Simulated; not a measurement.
# Where the states of glassy CaAl₂SiO₆ lie

Glassy CaAl₂SiO₆. The cell has 120 atoms. It was melted and quenched with a classical force field, then relaxed with the functional used here. Computed with PBE (a plane-wave cutoff of 420 eV and the Γ point alone). The curves show what each element contributes.

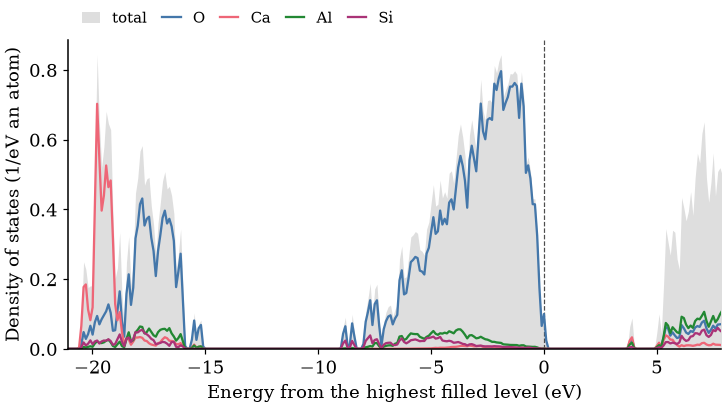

Filled and empty levels are 3.9 eV apart. Only the Γ point was run; other k-points may narrow this a little. The uppermost 1.5 eV of filled states are almost all O p. The coloured curves come from projections on atomic orbitals, which miss part of the empty states. The lone peak at 3.9 eV is a single level: the Γ point catches only the bottom of that band, and more k-points would fill the empty stretch above it. Gaps from PBE are as a rule too small. Another cell of the same composition would give somewhat different levels, above all at the edges of the gap, where single levels can stand apart from the rest.

Cost of the run (SCF and DOS, PBE, CaAl2SiO6, 120 atoms, k-mesh 1×1×1, cutoff 420 eV): 32 s of wall time on 4 threads of Arm Neoverse V1, shared host.
